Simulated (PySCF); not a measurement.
C10H10Cl2N2Zn (SMILES [Cl][Zn]([Cl])(<-[n]1ccccc1)<-[n]1ccccc1)

The calculation's input:

```
{"job": {"kind": "uv", "xc": "B3LYP", "basis": "def2-SVPD", "ip": false, "nstates": 15}, "charge": 0, "multiplicity": 1}
Zn     1.591315     0.013375     1.085145
Cl     1.010242    -0.011521     3.234046
Cl     3.401994     0.057378    -0.211418
N      0.491680     1.653584     0.366105
C     -0.518586     2.148390     1.086092
C     -1.269706     3.231732     0.644009
C     -0.946738     3.814155    -0.579895
C      0.117704     3.297639    -1.315822
C      0.817262     2.210753    -0.803323
H     -0.691915     1.655789     2.049196
H     -2.088258     3.613227     1.256828
H     -1.515268     4.669319    -0.953665
H      0.411436     3.732189    -2.272872
H      1.680022     1.763855    -1.309844
N      0.542801    -1.650630     0.341924
C      0.875512    -2.174248    -0.840969
C      0.202878    -3.270211    -1.369833
C     -0.840257    -3.831825    -0.636543
C     -1.169814    -3.284380     0.601610
C     -0.446551    -2.188850     1.060103
H      1.720789    -1.692728    -1.345174
H      0.500330    -3.676474    -2.337936
H     -1.387541    -4.694952    -1.023617
H     -1.971919    -3.701977     1.212740
H     -0.627392    -1.719823     2.033725
```

Command:

```sh
OMP_NUM_THREADS=2 python probes_run.py task.json out
```

Geometry: PBE0-D3(BJ)/def2-SVP.

Computed with PySCF 2.14.0, B3LYP/def2-SVPD, SCF density, gas phase.

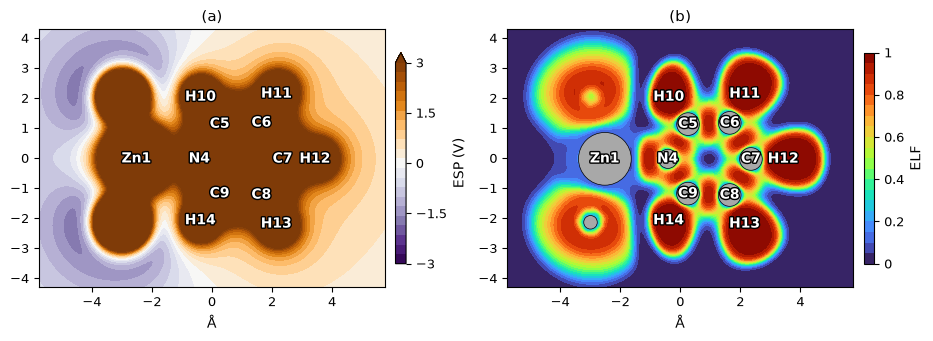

Figure 1. (a) electrostatic potential; (b) ELF on the plane of atoms N4, C9 and H14. Grey discs cover the atomic cores in the ELF map.

Question: What do the fields say about this system?

Answer:
- The plane passes through Zn, N, C and H nuclei.
- C–N (1.34 Å): the ELF peaks at about 0.90 between the atoms; localised, covalent bonding.
- C–C (1.39 Å): the ELF peaks at about 0.95 between the atoms: localised, covalent bonding.
- Zn–N (2.10 Å): the ELF peaks at about 0.95 in the valence shell of N, 0.6 Å from its nucleus, and is about 0.25 at the midpoint.
- C–H (1.10 Å): the ELF climbs to about 1 towards the hydrogen, as it does in any bond to H: a covalent bond by its length.
- The ELF also peaks beside Cl3 and Cl2, away from the bonds: lone-pair regions.
- In this plane, outside the dense part of the molecule, the potential is most negative (−1.7 V) near Cl3, which lies off the plane.

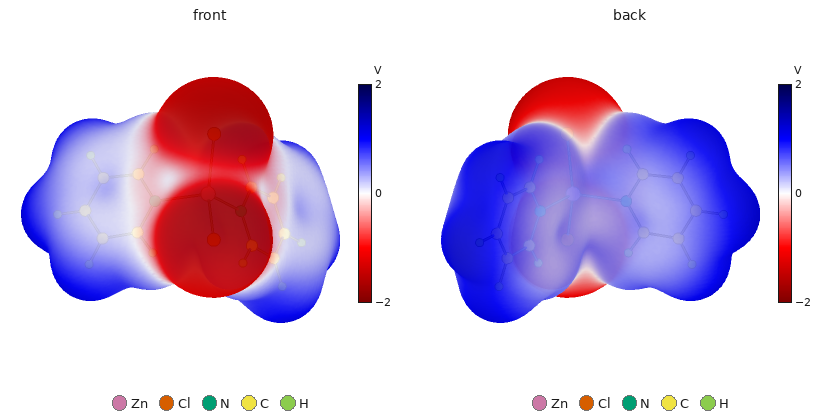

Figure 2. The electrostatic potential painted on the density surface at 0.001 e/bohr³, seen from the front and from behind; the colour scale runs from red (negative) to blue (positive).

Question: Describe the electrostatic potential map.

Answer: The most negative region (about −1.7 V) lies over Cl2 and Cl3, the most positive (about +1.2 V) over H12 and H23.

Run time: the TDDFT B3LYP/def2-SVPD run behind this (25 atoms in its input) took 2.6 min (wall time) on 2 threads of Intel Xeon 6975P-C, with a peak memory of 3.3 GiB. The host was shared with other jobs.
